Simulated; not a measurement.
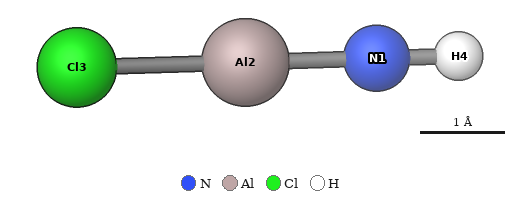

Figure 1. The structure (ball-and-stick view, seen at a tilt; atoms are numbered from 1 in the order of the input). Sticks mark near contacts.

## Single-point calculation, with input and output: AlNHCl

System: AlNHCl.
Method: PBE/def2-TZVPP, RKS.

The geometry was optimised with wB97X-V/def2-SVP.

## Input
```yaml
crystal:
  periodic: [false, false, false]
  atoms:
    - symbol: N
      position_ang: [-0.397567, 0.313641, -0.464974]
    - symbol: Al
      position_ang: [0.704860, -0.607420, 0.250109]
    - symbol: Cl
      position_ang: [2.120946, -1.790811, 1.173560]
    - symbol: H
      position_ang: [-1.084639, 0.887690, -0.916695]
basis:
  gaussian: {orbitals: def2-TZVPP}
hamiltonian: {xc: pbe}
```

Command:
```bash
dft run input.yaml --threads 1 --pin off --max-ram 3480MiB --events-out events.jsonl --progress --plain --runs-dir runs
```

## Output
```
Functional definition: PBE
  name "PBE"
  parameter kappa = 0.804
  parameter beta = 0.06672455060314922
  exchange = pbe_x(kappa = kappa, mu = beta*pi^2/3)
  correlation = pbe_c(beta = beta)
777 factors; their error is unknown
mean field evaluation 1: about -20599.1617 eV, gradient 9.2e1 eV
mean field evaluation 2: about -20458.1141 eV, gradient 1.6e2 eV
mean field evaluation 4: about -20613.9917 eV, gradient 3.6e1 eV
mean field evaluation 8: about -20616.9042 eV, gradient 1.1e0 eV
mean field evaluation 16: about -20616.8958 eV, gradient 1.1e-4 eV
mean field -20616.89581589 eV, -757.6569465999 hartree, gradient 4.5e-5 eV, S^2 0.000000; 0 other end points of the search recorded, 0 dependent functions left out
reference -20616.89584946 eV, -757.6569478339 hartree; 19, 19 occupied and 110, 110 virtual orbitals, 777 factors
Total energy: -20616.89584946 eV, -757.6569478339 hartree
```

## Summary

| quantity | value |
| --- | --- |
| outcome | converged |
| total energy | −757.656948 hartree |
| basis functions | 129 |
| SCF solution under orbital rotations | stable |
| hardware | 1 thread of AMD EPYC (Zen 3), 32 GiB of memory available, shared host |
| wall time | 2.3 s |
| peak memory | 0.14 GiB |
